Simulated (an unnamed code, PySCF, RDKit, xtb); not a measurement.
# Which structure has the formula SnSiHSF?, part 2 of 2

Only the formula SnSiHSF is given. Aim: find the structure of lowest free energy at 298.15 K, then its properties.

xtb, the unnamed code and PySCF; isolated molecules.

### Step 10. Energies at the top level

Each finalist gets a single point at CCSD(T)/def2-TZVP.

c054a, CCSD(T)/def2-TZVP:

The input, input.yaml:

```yaml
crystal:
  periodic: [false, false, false]
  atoms:
    - symbol: F
      position_ang: [-1.291833, 0.511137, -0.166717]
    - symbol: S
      position_ang: [1.000882, 0.747888, 2.014597]
    - symbol: Si
      position_ang: [-0.227302, -0.404349, 0.676514]
    - symbol: Sn
      position_ang: [-0.570535, -0.814980, 3.207035]
    - symbol: H
      position_ang: [0.561796, -1.146916, -0.342576]
basis:
  gaussian:
    orbitals: def2-TZVP
correlation:
  method: ccsd_t
  frozen_orbitals: {S: 5, Sn: 4, H: 0, F: 1, Si: 5}
```

The run is started by

```bash
$ dft run input.yaml --threads 2 --pin off --max-ram 4350MiB --events-out events.jsonl --progress --plain --runs-dir runs
```

Standard output, cut to the lines that bear on the results:

```text
Warning: RAYON_NUM_THREADS=2 ignored (pool sized by the plan → 2); use --threads N
Functional definition: HF
  name "HF"
[...]
1179 factors; integrals over basis functions are off by at most 6.9e-4 eV
[...]
mean field -27211.75313695 eV, -1000.0134829940 hartree, gradient 2.7e-6 eV, S^2 0.000000; 0 other end points of the search recorded, 0 dependent functions left out
15 core orbitals not correlated: weight in the atoms' cores, before any rotation towards them, 1.000 or more for the frozen orbitals, at most 0.000 for the correlated occupied ones
reference -27211.75313695 eV, -1000.0134829940 hartree; 16, 16 occupied and 130, 130 virtual orbitals, 1179 factors
second order -22.63650048 eV of doubles, -0.00000000 eV of singles
cycle   1  -22.26894939 eV  change    3.7e-1 eV  update   1.3e-1
[...]
cycle  13  -22.96882055 eV  change   -6.5e-6 eV  update   1.9e-5
perturbative correction -0.95617098 eV, -0.0351386353 hartree
Total energy: -27235.67812847 eV, -1000.8927102157 hartree
```

It took 50 s on 2 threads of Arm Neoverse V1, shared host; peak memory 1.3 GiB.

### Step 11. c736a at CCSD(T)/def2-TZVP

The input, input.yaml:

```yaml
crystal:
  periodic: [false, false, false]
  atoms:
    - symbol: F
      position_ang: [-1.709152, 1.446816, -0.837332]
    - symbol: S
      position_ang: [-0.177434, 0.453868, 1.471288]
    - symbol: Si
      position_ang: [-0.969802, 0.020419, -0.501399]
    - symbol: Sn
      position_ang: [0.880812, -1.787213, 1.794701]
    - symbol: H
      position_ang: [1.450497, -1.249077, 3.402080]
basis:
  gaussian:
    orbitals: def2-TZVP
correlation:
  method: ccsd_t
  frozen_orbitals: {S: 5, Sn: 4, H: 0, F: 1, Si: 5}
```

The run is started by

```bash
$ dft run input.yaml --threads 2 --pin off --max-ram 4350MiB --events-out events.jsonl --progress --plain --runs-dir runs
```

Standard output, cut to the lines that bear on the results:

```text
Warning: RAYON_NUM_THREADS=2 ignored (pool sized by the plan → 2); use --threads N
[... 2 set-up lines as earlier in the session ...]
[...]
1180 factors; integrals over basis functions are off by at most 8.4e-4 eV
[...]
mean field -27210.88430952 eV, -999.9815541752 hartree, gradient 3.0e-6 eV, S^2 0.000000; 1 other end points of the search recorded, 0 dependent functions left out; unrestricted orbitals would lower it
15 core orbitals not correlated: weight in the atoms' cores, before any rotation towards them, 1.000 or more for the frozen orbitals, at most 0.000 for the correlated occupied ones
reference -27210.88430952 eV, -999.9815541752 hartree; 16, 16 occupied and 130, 130 virtual orbitals, 1180 factors
second order -22.33640757 eV of doubles, -0.00000000 eV of singles
cycle   1  -22.13161219 eV  change    2.0e-1 eV  update   1.3e-1
[...]
cycle  12  -22.86037449 eV  change   -6.1e-6 eV  update   9.8e-6
perturbative correction -0.91106415 eV, -0.0334809900 hartree
Total energy: -27234.65574816 eV, -1000.8551384322 hartree
```

It took 50 s on 2 threads of Arm Neoverse V1, shared host; peak memory 1.3 GiB.

For c736a the log finds that unrestricted Hartree-Fock orbitals lie lower, a sign to watch the closed-shell reference there.

### Step 12. The ranking

Energies in kcal/mol from c054a; G adds the thermal terms to the CCSD(T)/def2-TZVP energy.

```
label               SMILES     spin  B3LYP-D3(BJ)/def2-SVP  HF/def2-TZVP  MP2/def2-TZVP  CCSD(T)/def2-TZVP     G  share at equilibrium     T1
c054a  [F][SiH]1[S][Sn]1 ‡  singlet                    0.0           0.0            0.0                0.0   0.0               100.0 %  0.018
c736a    [F][Si][S][SnH] ‡  singlet                   20.1          20.0           27.0               23.6  20.7               < 0.1 %  0.017
c580a  [F][Sn]1[SiH][S]1 ‡  singlet                   28.8          36.1           34.7               32.9  30.7               < 0.1 %  0.020
```

‡ marks the bonded skeleton alone, with all bonds drawn single: no Lewis structure was assigned that passes a check against the bond lengths.

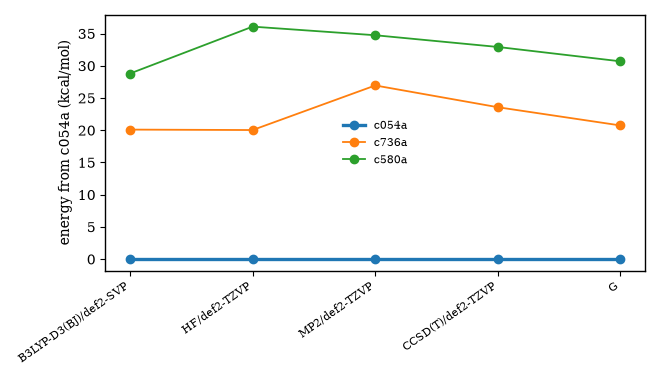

The finalists at each level, measured from c054a.

Lowest found: c054a, `[F][SiH]1[S][Sn]1` ‡, a singlet of point group C1. Bond lengths: F1–Si3 1.638 Å, S2–Si3 2.151 Å, S2–Sn4 2.517 Å, Si3–Sn4 2.586 Å, Si3–H5 1.487 Å. Angles: F1–Si3–S2 113.1°, F1–Si3–Sn4 120.4°, S2–Si3–Sn4 63.4°, Si3–S2–Sn4 66.8°, S2–Sn4–Si3 49.8°, F1–Si3–H5 105.7°, S2–Si3–H5 113.0°, Sn4–Si3–H5 131.4°.

```xyz
5

F    -1.2918    0.5111   -0.1667
S     1.0009    0.7479    2.0146
Si   -0.2273   -0.4043    0.6765
Sn   -0.5705   -0.8150    3.2070
H     0.5618   -1.1469   -0.3426
```

‡ marks the bonded skeleton alone, with all bonds drawn single: no Lewis structure was assigned that passes a check against the bond lengths.

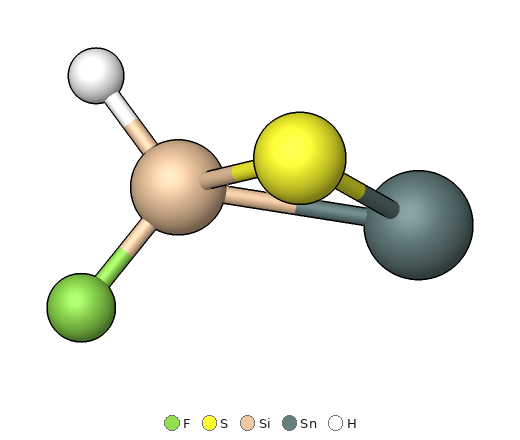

The lowest structure found, seen from a chosen angle (fluorine green, sulfur yellow, silicon light orange, tin teal, hydrogen white).

### Step 13. Density, orbitals and dipole (PBE0/def2-TZVPD)

The input, input.yaml:

```yaml
crystal:
  periodic: [false, false, false]
  atoms:
    - symbol: F
      position_ang: [-1.291833, 0.511137, -0.166717]
    - symbol: S
      position_ang: [1.000882, 0.747888, 2.014597]
    - symbol: Si
      position_ang: [-0.227302, -0.404349, 0.676514]
    - symbol: Sn
      position_ang: [-0.570535, -0.814980, 3.207035]
    - symbol: H
      position_ang: [0.561796, -1.146916, -0.342576]
basis:
  gaussian:
    orbitals: def2-TZVPD
hamiltonian:
  xc: pbe0
output: {forces: true, orbitals: {seedname: orbitals}}
```

The run is started by

```bash
$ dft run input.yaml --threads 2 --pin off --max-ram 4350MiB --events-out events.jsonl --progress --plain --runs-dir runs
```

Standard output, cut to the lines that bear on the results:

```text
Warning: RAYON_NUM_THREADS=2 ignored (pool sized by the plan → 2); use --threads N
Functional definition: PBE0
  name "PBE0"
[...]
1347 factors; their error is unknown
[...]
mean field -27273.09852711 eV, -1002.2678845013 hartree, gradient 1.8e-5 eV, S^2 0.000000; 0 other end points of the search recorded, 0 dependent functions left out
[...]
reference -27273.09857070 eV, -1002.2678861030 hartree; 31, 31 occupied and 163, 163 virtual orbitals, 1347 factors
Total energy: -27273.09857070 eV, -1002.2678861030 hartree
Atom 0 at    -1.291833     0.511137    -0.166717 Å, force     0.572816    -0.499013     0.426038 eV/Å
Atom 1 at     1.000882     0.747888     2.014597 Å, force    -0.540232    -0.525105    -0.043884 eV/Å
Atom 2 at    -0.227302    -0.404349     0.676514 Å, force    -0.285830     0.632094     0.026606 eV/Å
Atom 3 at    -0.570535    -0.814980     3.207035 Å, force     0.323235     0.330703    -0.453371 eV/Å
Atom 4 at     0.561796    -1.146916    -0.342576 Å, force    -0.069989     0.061321     0.044611 eV/Å
Dipole moment:    -0.133774    -0.485414     0.467149 e Å
```

It took 6.9 s on 2 threads of Arm Neoverse V1, shared host; peak memory 0.55 GiB.

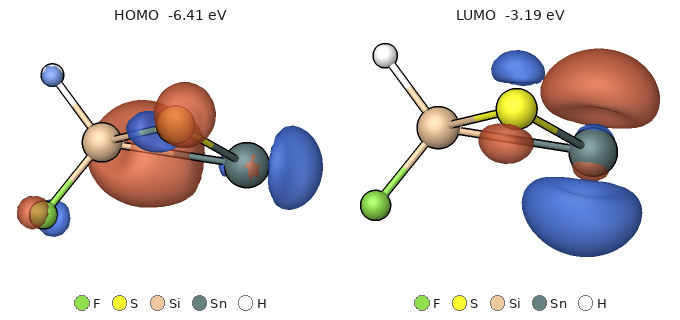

Frontier orbitals of this run, surfaces at ±0.2 Å^-3/2.

### Step 14. Frequencies after a tight-binding relaxation (GFN2-xTB)

The input, start.xyz:

```xyz
5
c054a
F     -1.291833     0.511137    -0.166717
S      1.000882     0.747888     2.014597
Si    -0.227302    -0.404349     0.676514
Sn    -0.570535    -0.814980     3.207035
H      0.561796    -1.146916    -0.342576
```

The run is started by

```bash
$ xtb start.xyz --gfn 2 --ohess tight
```

Standard output, cut to the lines that bear on the results:

```text
* xtb version 6.7.1
[...]
          :  # basis functions                  35          :
[...]
          :  # electrons                        22          :
[...]
          :  Hamiltonian                  GFN2-xTB          :
[...]
          :  net charge                          0          :
          :  unpaired electrons                  0          :
[...]
   *** convergence criteria satisfied after 16 iterations ***
[...]
   *** GEOMETRY OPTIMIZATION CONVERGED AFTER 10 ITERATIONS ***
[...]
   *** convergence criteria satisfied after 3 iterations ***
[...]
         ::                     SUMMARY                     ::
         :::::::::::::::::::::::::::::::::::::::::::::::::::::
         :: total energy             -12.439462634474 Eh    ::
         :: gradient norm              0.000245997608 Eh/a0 ::
         :: HOMO-LUMO gap              1.966690217781 eV    ::
         ::.................................................::
         :: SCC energy               -12.468317927482 Eh    ::
         :: -> isotropic ES            0.031386038503 Eh    ::
         :: -> anisotropic ES         -0.000507174264 Eh    ::
         :: -> anisotropic XC         -0.007861243843 Eh    ::
         :: -> dispersion             -0.004336344918 Eh    ::
         :: repulsion energy           0.028855293007 Eh    ::
         :: add. restraining           0.000000000000 Eh    ::
         :: total charge              -0.000000000000 e     ::
         :::::::::::::::::::::::::::::::::::::::::::::::::::::
[...]
        11        2.0000           -0.3602016              -9.8016 (HOMO)
        12                         -0.2879270              -7.8349 (LUMO)
[...]
     #   Z          covCN         q      C6AA      α(0)
     1   9          0.705    -0.268    11.968     4.085
     2  16          1.729    -0.437   160.436    21.321
     3  14          3.404     0.484   106.917    20.339
     4  50          1.819     0.239   456.210    45.888
     5   1          0.920    -0.019     3.405     2.886
[...]
          | TOTAL ENERGY              -12.439462634467 Eh   |
          | TOTAL ENTHALPY            -12.420238973897 Eh   |
          | TOTAL FREE ENERGY         -12.458821788396 Eh   |
          | GRADIENT NORM               0.000245985782 Eh/α |
[...]
```

Hardware: 2 threads of Arm Neoverse V1, shared host.

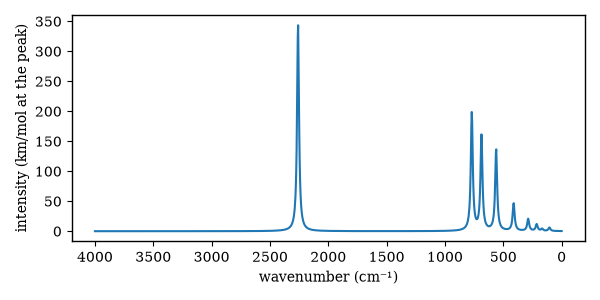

Harmonic infrared spectrum, unscaled, lines broadened by 10 cm⁻¹.

### Step 15. Electronic excitations (TD-PBE0/def2-SVPD)

An in-house driver calls PySCF's response routines at TD-PBE0/def2-SVPD; it has no typed input.

Standard output:

```text
coarse grid: 28528 points
cycle   1  E = -998.6371672744  dE = -1.937e+01  |g| = 3.073e+00  |ddm| = 9.152e+00
cycle   2  E = -937.5285603831  dE =  6.111e+01  |g| = 8.194e+00  |ddm| = 2.216e+01
cycle   3  E = -1001.6041876583  dE = -6.408e+01  |g| = 1.126e+00  |ddm| = 2.101e+01
cycle   4  E = -1000.4231334985  dE =  1.181e+00  |g| = 1.844e+00  |ddm| = 3.284e+00
cycle   5  E = -1001.8735343437  dE = -1.450e+00  |g| = 3.372e-01  |ddm| = 2.216e+00
cycle   6  E = -1001.8645047454  dE =  9.030e-03  |g| = 3.592e-01  |ddm| = 7.111e-01
cycle   7  E = -1001.9042053419  dE = -3.970e-02  |g| = 8.531e-02  |ddm| = 3.515e-01
cycle   8  E = -1001.9068232984  dE = -2.618e-03  |g| = 3.680e-02  |ddm| = 1.406e-01
cycle   9  E = -1001.9072680238  dE = -4.447e-04  |g| = 1.015e-02  |ddm| = 6.156e-02
cycle  10  E = -1001.9073038888  dE = -3.586e-05  |g| = 3.269e-03  |ddm| = 1.967e-02
cycle  11  E = -1001.9073088790  dE = -4.990e-06  |g| = 4.926e-04  |ddm| = 5.759e-03
final grid: 54696 points
cycle  12  E = -1001.9073077916  dE =  4.871e-08  |g| = 6.346e-04  |ddm| = 1.929e-03
cycle  13  E = -1001.9073074849  dE =  3.066e-07  |g| = 1.117e-03  |ddm| = 2.555e-03
cycle  14  E = -1001.9073079321  dE = -4.472e-07  |g| = 1.120e-04  |ddm| = 1.663e-03
cycle  15  E = -1001.9073079370  dE = -4.875e-09  |g| = 2.154e-05  |ddm| = 1.831e-04
cycle  16  E = -1001.9073079372  dE = -1.705e-10  |g| = 3.724e-06  |ddm| = 4.233e-05
converged SCF energy = -1001.9073079372

Static polarisability (au): isotropic 93.058, principal 67.567 92.784 118.823

Singlet excitations
state   eV       nm        f      main configurations
  1   1.9627    631.7   0.00053   H->L 1.00
  2   3.5443    349.8   0.01054   H-2->L 0.60, H-1->L 0.38
  3   3.8228    324.3   0.00742   H-1->L 0.43, H-2->L 0.33, H->L+1 0.19
  4   4.2040    294.9   0.01605   H->L+1 0.66, H-1->L 0.12, H->L+2 0.12
  5   5.0738    244.4   0.21128   H->L+2 0.76
  6   5.1008    243.1   0.01257   H-3->L 0.94
  7   5.3024    233.8   0.00327   H-1->L+1 0.82, H-2->L+1 0.14
  8   5.5446    223.6   0.03221   H->L+3 0.89

Triplet excitations (Tamm-Dancoff, eV): 1.4556 2.8480 2.9345
```

Hardware: 2 threads of Arm Neoverse V1, shared host.

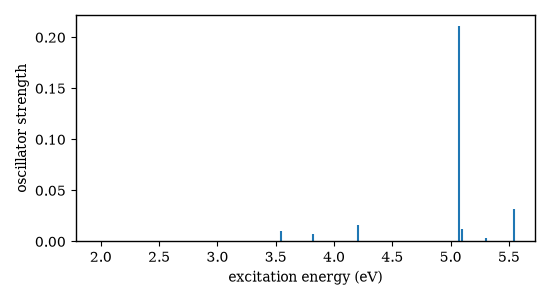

Vertical excitations as sticks.

The roots found:

```
excited state  energy (eV)  strength
            1        1.963    0.0005
            2        3.544    0.0105
            3        3.823    0.0074
            4        4.204    0.0160
            5        5.074    0.2113
            6        5.101    0.0126
            7        5.302    0.0033
            8        5.545    0.0322
```

### Step 16. The cation at the same geometry (PBE0/def2-TZVPD)

input.yaml: that of step 13 with these lines changed.

```diff
@@ -16,4 +16,7 @@
     orbitals: def2-TZVPD
+total_charge: 1
+magnetization:
+  spin_polarized: true
+  initial_magnetization: 1
 hamiltonian:
-  xc: pbe0
-output: {forces: true, orbitals: {seedname: orbitals}}
+  xc: {name: PBE0}
```

The run is started by

```bash
$ dft run input.yaml --threads 2 --pin off --max-ram 4350MiB --events-out events.jsonl --progress --plain --runs-dir runs
```

Standard output:

```text
Warning: RAYON_NUM_THREADS=2 ignored (pool sized by the plan → 2); use --threads N
[... 2 set-up lines as earlier in the session ...]
  parameter a = 0.25
  parameter kappa = 0.804
  parameter beta = 0.06672455060314922
  exchange = (1 - a)*pbe_x(kappa = kappa, mu = beta*pi^2/3) + a*exact_x
  correlation = pbe_c(beta = beta)
1347 factors; their error is unknown
mean field evaluation 1: about -27252.3227 eV, gradient 5.5e1 eV
mean field evaluation 2: about -27048.2707 eV, gradient 1.8e2 eV
mean field evaluation 4: about -27261.6910 eV, gradient 2.4e1 eV
mean field evaluation 8: about -27264.6785 eV, gradient 3.0e-1 eV
mean field evaluation 16: about -27264.7974 eV, gradient 2.5e-3 eV
mean field -27264.79738743 eV, -1001.9628232446 hartree, gradient 2.0e-5 eV, S^2 0.756161; 0 other end points of the search recorded, 0 dependent functions left out
reference -27264.79743307 eV, -1001.9628249220 hartree; 31, 30 occupied and 163, 164 virtual orbitals, 1347 factors
Total energy: -27264.79743307 eV, -1001.9628249220 hartree
```

Wall time 11 s (2 threads of Arm Neoverse V1, shared host); peak memory 0.7 GiB.

Difference from the parent: 8.30 eV.

### Step 17. The anion at the same geometry (PBE0/def2-TZVPD)

The input, input.yaml:

```yaml
crystal:
  periodic: [false, false, false]
  atoms:
    - {symbol: F, position_ang: [-1.291833, 0.511137, -0.166717]}
    - {symbol: S, position_ang: [1.000882, 0.747888, 2.014597]}
    - {symbol: Si, position_ang: [-0.227302, -0.404349, 0.676514]}
    - {symbol: Sn, position_ang: [-0.570535, -0.814980, 3.207035]}
    - {symbol: H, position_ang: [0.561796, -1.146916, -0.342576]}
basis:
  gaussian:
    orbitals: def2-TZVPD
total_charge: -1
magnetization:
  spin_polarized: true
  initial_magnetization: 1
hamiltonian:
  xc: {name: PBE0}
scf:
  lower_state_search: "off"
```

The run is started by

```bash
$ dft run input.yaml --threads 2 --pin off --max-ram 4350MiB --events-out events.jsonl --progress --plain --runs-dir runs
```

Standard output, cut to the lines that bear on the results:

```text
Warning: RAYON_NUM_THREADS=2 ignored (pool sized by the plan → 2); use --threads N
[... 2 set-up lines as earlier in the session ...]
[...]
1347 factors; their error is unknown
[...]
mean field -27274.64062998 eV, -1002.3245557362 hartree, gradient 5.7e-6 eV, S^2 0.756059; 0 other end points of the search recorded, 0 dependent functions left out
reference -27274.64066869 eV, -1002.3245571590 hartree; 32, 31 occupied and 162, 163 virtual orbitals, 1347 factors
Total energy: -27274.64066869 eV, -1002.3245571590 hartree
Checks for a lower state left out: stability, starts, cluster_reference, orbital_swaps, neighbouring_geometries, increment
```

It took 6.3 s on 2 threads of Arm Neoverse V1, shared host; peak memory 0.63 GiB.

Parent less the species with the added electron: 1.54 eV.

### Step 18. The triplet at the same geometry (PBE0/def2-TZVPD)

The input, input.yaml:

```yaml
crystal:
  periodic: [false, false, false]
  atoms:
    - symbol: F
      position_ang: [-1.291833, 0.511137, -0.166717]
    - symbol: S
      position_ang: [1.000882, 0.747888, 2.014597]
    - symbol: Si
      position_ang: [-0.227302, -0.404349, 0.676514]
    - symbol: Sn
      position_ang: [-0.570535, -0.814980, 3.207035]
    - symbol: H
      position_ang: [0.561796, -1.146916, -0.342576]
basis:
  gaussian:
    orbitals: def2-TZVPD
magnetization:
  spin_polarized: true
  initial_magnetization: 2
hamiltonian:
  xc: pbe0
```

The run is started by

```bash
$ dft run input.yaml --threads 2 --pin off --max-ram 4350MiB --events-out events.jsonl --progress --plain --runs-dir runs
```

Standard output, cut to the lines that bear on the results:

```text
Warning: RAYON_NUM_THREADS=2 ignored (pool sized by the plan → 2); use --threads N
[... 7 set-up lines as earlier in the session ...]
1347 factors; their error is unknown
mean field evaluation 1: about -27268.7251 eV, gradient 2.6e1 eV
mean field evaluation 2: about -27261.8537 eV, gradient 4.8e1 eV
mean field evaluation 4: about -27271.4949 eV, gradient 2.9e0 eV
mean field evaluation 8: about -27271.5484 eV, gradient 1.0e-1 eV
mean field evaluation 16: about -27271.6660 eV, gradient 1.5e-3 eV
mean field -27271.66603043 eV, -1002.2152412190 hartree, gradient 3.8e-5 eV, S^2 2.007707; 2 other end points of the search recorded, 0 dependent functions left out
reference -27271.66607402 eV, -1002.2152428212 hartree; 32, 30 occupied and 162, 164 virtual orbitals, 1347 factors
Total energy: -27271.66607402 eV, -1002.2152428212 hartree
```

Run time: 11 s. Hardware: 2 threads of Arm Neoverse V1, shared host; peak memory 0.71 GiB.

It lies 1.43 eV above the singlet.

### Step 19. Stability of the closed-shell solution (PBE0/def2-SVP)

The input, input.py:

```python
from pyscf import gto, dft

molecule = gto.M(
    atom=[
    ('F', (-1.291833, 0.511137, -0.166717)),
    ('S', (1.000882, 0.747888, 2.014597)),
    ('Si', (-0.227302, -0.404349, 0.676514)),
    ('Sn', (-0.570535, -0.814980, 3.207035)),
    ('H', (0.561796, -1.146916, -0.342576)),
],
    basis='def2-svp',
    max_memory=3100,
    ecp={'Sn': 'def2-svp'},
    verbose=3,
    charge=0,
)

mf = dft.RKS(molecule)
mf.xc = 'pbe0'
mf = mf.density_fit(auxbasis='def2-universal-jkfit')
mf.max_cycle = 100
mf.grids.level = 3
mf.kernel()
if not mf.converged:
    mf = mf.newton().run(mf.mo_coeff, mf.mo_occ)

etot = mf.e_tot
print('Final energy', etot)
mo_i, mo_e, stable_i, stable_e = mf.stability(internal=True, external=True, return_status=True)
print('stable: internal', stable_i, 'external', stable_e)
```

The run is started by

```bash
$ OMP_NUM_THREADS=2 python input.py
```

Standard output:

```text
converged SCF energy = -1001.88793626717
Final energy -1001.8879362671705
<class 'pyscf.df.df_jk.DFRKS'> wavefunction is stable in the internal stability analysis
<class 'pyscf.df.df_jk.DFRKS'> wavefunction is stable in the real -> complex stability analysis
<class 'pyscf.df.df_jk.DFRKS'> wavefunction is stable in the RHF/RKS -> UHF/UKS stability analysis
stable: internal True external True
```

### Step 20. What came out

The summary covers parts 1 to 2.

| quantity | value |
| --- | --- |
| lowest structure found | [F][SiH]1[S][Sn]1 ‡, singlet, C1 |
| next finalist | [F][Si][S][SnH] ‡, singlet, 20.7 kcal/mol higher in G |
| share at equilibrium, among the finalists | 100.0 % |
| funnel | 60 starts, 34 minima at GFN2-xTB, 7 screening runs, 2 rescued, 3 relaxed, 3 ranked |
| harmonic wavenumbers, lowest and highest (B3LYP-D3(BJ)/def2-SVP) | 135 and 2225 cm⁻¹ |
| rotational constants, same geometry | 0.1357, 0.04802, 0.03823 cm⁻¹ |
| dipole moment (PBE0/def2-TZVPD) | 3.30 D |
| HOMO energy (PBE0/def2-TZVPD) | -6.41 eV |
| LUMO energy (PBE0/def2-TZVPD) | -3.19 eV |
| HOMO–LUMO gap (PBE0/def2-TZVPD) | 3.22 eV |
| lowest excitation (TD-PBE0/def2-SVPD) | 1.96 eV (f = 0.001) |
| strongest of the states computed, same level | 5.07 eV (f = 0.211) |
| lowest triplet excitation, same level, Tamm-Dancoff | 1.46 eV |
| vertical ionisation energy | 8.30 eV |
| vertical electron affinity | 1.54 eV |
| vertical triplet less singlet | +1.43 eV |

What this shows: The lowest structure found is `[F][SiH]1[S][Sn]1` ‡. The margin of 20.7 kcal/mol over the next finalist is beyond the usual error of the last level; it says nothing of structures that weren't ranked. B3LYP-D3(BJ)/def2-SVP, HF/def2-TZVP and MP2/def2-TZVP already put its bonding pattern lowest among the structures in one piece. Spin-orbit coupling, which matters for elements this heavy, is left out. Lowest found is not proven lowest: the search is finite, and each finalist counts with one conformer. The lowest isomer need not be the one that is made and kept in a bottle, which depends on barriers.

‡ marks the bonded skeleton alone, with all bonds drawn single: no Lewis structure was assigned that passes a check against the bond lengths.
